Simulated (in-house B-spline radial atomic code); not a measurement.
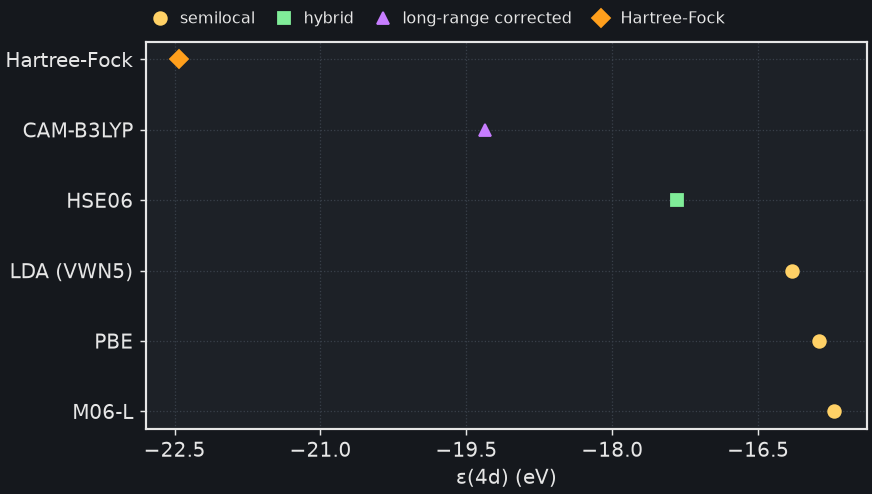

The Ag⁺ ion in the configuration [Kr] 4d10. All runs are non-relativistic, spin-polarised and spherical, computed with an in-house B-spline radial code. Hartree-Fock is the average over the configuration. The plot shows the eigenvalue (eV) of the 4d orbital by 6 methods.

### Rank the methods.

The deepest is Hartree-Fock (−22.5) and the shallowest M06-L (−15.7), a spread of 6.74 eV. In order (eV): Hartree-Fock (−22.5), CAM-B3LYP (−19.3), HSE06 (−17.3), LDA (VWN5) (−16.2), PBE (−15.9), M06-L (−15.7). On the whole, exact exchange removes self-interaction and deepens occupied levels.

Run times: 6 timed runs behind this needed 0.22 to 1.5 s of wall time each (median 0.38 s), on one thread (processor not recorded).
